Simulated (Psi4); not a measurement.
# H2O3 (trioxidane) at PBE/cc-pVTZ

Aim: the energy change on altering one bond length of H2O3 (trioxidane) at PBE/cc-pVTZ, from 2 runs. 

The calculation is run with Psi4 1.11.

**1. The molecule**

H2O3 has 5 atoms, charge 0, and is taken as a singlet. SMILES: `OOO`. The shape is that of a PBE0-D4/def2-TZVP optimisation. This is one conformer, not always the lowest.

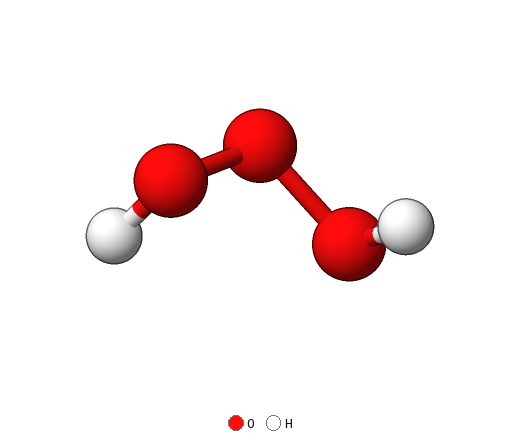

Viewed from a chosen angle; oxygen red, hydrogen white.

**2. Energy and gradient at PBE/cc-pVTZ**

Input file h2o3.xyz:

```xyz
5
H2O3
O     -0.181130     1.089000    -0.266140
O      0.631550    -0.044720    -0.410060
O      0.061330    -1.080520     0.343910
H     -0.888310     0.920970    -0.906370
H      0.376540    -0.884730     1.238650
```

Input file h2o3.py:

```python
import psi4

psi4.set_memory(2200000000)
psi4.set_num_threads(1)
psi4.set_output_file('output.dat', False)

with open('h2o3.xyz') as f:
    atoms = ''.join(f.readlines()[2:])
mol = psi4.geometry('0 1\n' + atoms + 'symmetry c1\nno_reorient\nno_com')

psi4.set_options({
    'basis': 'cc-pVTZ',
    'puream': True,
    'e_convergence': 1e-09,
    'd_convergence': 1e-08,
    'scf_type': 'pk',
    'dft_radial_points': 99,
    'dft_spherical_points': 590,
})

energy_value, wavefunction = psi4.gradient('PBE', return_wfn=True)
psi4.oeprop(wavefunction, 'DIPOLE', 'WIBERG_LOWDIN_INDICES', 'MULLIKEN_CHARGES')
print('gradient / Eh bohr^-1')
print(energy_value.np.round(6))
print(f'energy = {wavefunction.energy():.10f} Eh')
```

Run with:

```
$ python h2o3.py
```

output.dat:

```text
[...]
  Running in c1 symmetry.
[...]
  Nuclear repulsion =   80.017886790618761
[...]
  Multiplicity = 1
[...]
  Nalpha       = 13
  Nbeta        = 13
[...]
    Number of basis functions: 118
[...]
   @RKS iter   1:  -226.40407675687831   -2.48407e-01   5.95924e-03 DIIS/ADIIS
[...]
   @RKS iter  11:  -226.56514490745656   -8.15703e-12   2.77163e-09 DIIS
[...]
    Orbital Energies [Eh]
    ---------------------
    Doubly Occupied:
       1A    -18.868905     2A    -18.815960     3A    -18.815956
       4A     -1.106062     5A     -0.951106     6A     -0.761093
       7A     -0.542630     8A     -0.445112     9A     -0.435351
      10A     -0.392064    11A     -0.278701    12A     -0.266907
      13A     -0.237167
[...]
  @RKS Final Energy:  -226.56514490745656
   => Energetics <=
    Nuclear Repulsion Energy =             80.0178867906187605
    One-Electron Energy =                -470.6645042740385065
    Two-Electron Energy =                 190.2353755643684963
    DFT Exchange-Correlation Energy =     -26.1539029884053171
    Empirical Dispersion Energy =           0.0000000000000000
    VV10 Nonlocal Energy =                  0.0000000000000000
    Total Energy =                       -226.5651449074565562
[...]
  -Total Gradient:
     Atom            X                  Y                   Z
    ------   -----------------  -----------------  -----------------
       1        0.005128645158    -0.023151870913    -0.007854884678
       2       -0.020752218990     0.001471565212     0.013473425428
       3        0.011505725997     0.021969759767    -0.002955318736
       4        0.007564573951     0.001788866711     0.006936438934
       5       -0.003447888464    -0.002078238508    -0.009598906487
[...]
 Multipole Moments:
 ------------------------------------------------------------------------------------
     Multipole            Electronic (a.u.)      Nuclear  (a.u.)        Total (a.u.)
 ------------------------------------------------------------------------------------
 L = 1.  Multiply by 2.5417464519 to convert [e a0] to [Debye]
 Dipole X            :         -7.0900715            6.7694336           -0.3206379
 Dipole Y            :          0.5020979           -0.4793857            0.0227122
 Dipole Z            :          4.6037617           -4.3955786            0.2081831
 Magnitude           :                                                    0.3829683
[...]
  Mulliken Charges: (a.u.)
   Center  Symbol    Alpha    Beta     Spin     Total
       1     O     4.09463  4.09463  0.00000 -0.18926
       2     O     4.02712  4.02712  0.00000 -0.05423
       3     O     4.09463  4.09463  0.00000 -0.18927
       4     H     0.39181  0.39181  0.00000  0.21638
       5     H     0.39181  0.39181  0.00000  0.21638
   Total alpha = 13.00000, Total beta = 13.00000, Total charge = -0.00000
  Wiberg Bond Indices using Orthogonal Lowdin Orbitals:
[...]
```

The script printed:

```text
gradient / Eh bohr^-1
[[ 0.005129 -0.023152 -0.007855]
 [-0.020752  0.001472  0.013473]
 [ 0.011506  0.02197  -0.002955]
 [ 0.007565  0.001789  0.006936]
 [-0.003448 -0.002078 -0.009599]]
energy = -226.5651449075 Eh
```

It took 19 s on 1 thread of AMD EPYC 9B45 (Zen 5), shared host; peak memory 0.69 GiB.

**3. The distorted shape at the same level**

Input file calc.py:

```python
import psi4

psi4.set_memory(2200000000)
psi4.set_num_threads(1)
psi4.set_output_file('output.dat', False)

mol = psi4.geometry("""
0 1
O     -0.18062758     2.35156196    -0.71668241
O      1.35511505     0.20914166    -0.98865180
O      0.11589690    -2.04188687     0.64989571
H     -1.51700410     2.03403128    -1.92654177
H      0.71155747    -1.67189739     2.34070926
units au
symmetry c1
""")

psi4.set_options({
    'basis': 'cc-pVTZ',
    'puream': True,
    'e_convergence': 1e-09,
    'd_convergence': 1e-08,
    'scf_type': 'pk',
    'dft_radial_points': 99,
    'dft_spherical_points': 590,
})

E, wfn = psi4.gradient("pbe", return_wfn=True)
print('gradient / Eh bohr^-1')
print(E.np.round(6))
print(f'energy = {wfn.energy():.10f} Eh')
```

Run with:

```
$ python calc.py
```

output.dat:

```text
[...]
  Running in c1 symmetry.
[...]
  Nuclear repulsion =   75.398031125481339
[...]
  Multiplicity = 1
[...]
  Nalpha       = 13
  Nbeta        = 13
[...]
    Number of basis functions: 118
[...]
   @RKS iter   1:  -226.37770122368892   -4.20185e-01   6.28166e-03 DIIS/ADIIS
[...]
   @RKS iter  12:  -226.55989669825522   -1.26761e-11   3.80565e-09 DIIS
[...]
    Orbital Energies [Eh]
    ---------------------
    Doubly Occupied:
       1A    -18.874851     2A    -18.840195     3A    -18.799124
       4A     -1.072553     5A     -0.920228     6A     -0.779826
       7A     -0.517701     8A     -0.436677     9A     -0.422272
      10A     -0.385097    11A     -0.285107    12A     -0.263289
      13A     -0.249044
[...]
  @RKS Final Energy:  -226.55989669825522
   => Energetics <=
    Nuclear Repulsion Energy =             75.3980311254813387
    One-Electron Energy =                -461.6123692468426043
    Two-Electron Energy =                 185.7214224956924227
    DFT Exchange-Correlation Energy =     -26.0669810725863620
    Empirical Dispersion Energy =           0.0000000000000000
    VV10 Nonlocal Energy =                  0.0000000000000000
    Total Energy =                       -226.5598966982552156
[...]
 Multipole Moments:
 ------------------------------------------------------------------------------------
     Multipole            Electronic (a.u.)      Nuclear  (a.u.)        Total (a.u.)
 ------------------------------------------------------------------------------------
 L = 1.  Multiply by 2.5417464519 to convert [e a0] to [Debye]
 Dipole X            :          0.4314095           -0.7927665           -0.3613570
 Dipole Y            :          0.2364174            0.0077368            0.2441542
 Dipole Z            :         -0.4081558            0.5319970            0.1238413
 Magnitude           :                                                    0.4533506
[...]
  -Total Gradient:
     Atom            X                  Y                   Z
    ------   -----------------  -----------------  -----------------
       1       -0.011438352304     0.001398754563    -0.007383962670
       2        0.016443571150     0.021544626133    -0.025182015531
       3       -0.005179635537    -0.016515464705     0.030568766428
       4        0.008015020855     0.002662745971     0.007805440333
       5       -0.007842080588    -0.009092212805    -0.005808469810
[...]
```

The script printed:

```text
gradient / Eh bohr^-1
[[-0.011438  0.001399 -0.007384]
 [ 0.016444  0.021545 -0.025182]
 [-0.00518  -0.016515  0.030569]
 [ 0.008015  0.002663  0.007805]
 [-0.007842 -0.009092 -0.005808]]
energy = -226.5598966983 Eh
```

It took 20 s on 1 thread of AMD EPYC 9B45 (Zen 5), shared host; peak memory 0.69 GiB.

**4. Outcome**

Level: PBE/cc-pVTZ.

| quantity | value |
| --- | --- |
| first shape: total energy | -226.56514 Eh |
| first shape: dipole moment | 0.97 D |
| first shape: HOMO energy | -6.45 eV |
| first shape: LUMO energy | -0.77 eV |
| first shape: HOMO–LUMO gap | 5.68 eV |
| first shape: largest force on an atom | 1.285 eV/Å |
| distorted shape: total energy | -226.55990 Eh |
| distorted shape: dipole moment | 1.15 D |
| distorted shape: HOMO energy | -6.78 eV |
| distorted shape: LUMO energy | -3.12 eV |
| distorted shape: HOMO–LUMO gap | 3.65 eV |
| distorted shape: largest force on an atom | 1.902 eV/Å |
| energy change with the O2–O3 bond stretched from 1.402 to 1.613 Å | 0.143 eV |

In words: With the O2–O3 bond stretched from 1.402 to 1.613 Å the energy rises by 0.14 eV (13.8 kJ/mol). The first shape isn't relaxed at this level, so the change isn't measured from a minimum. The largest force (first shape) is 1.28 eV/Å: the shape isn't a stationary point for this species at this level. Mulliken charges (first shape) run from -0.19 on O3 to +0.22 on H4.
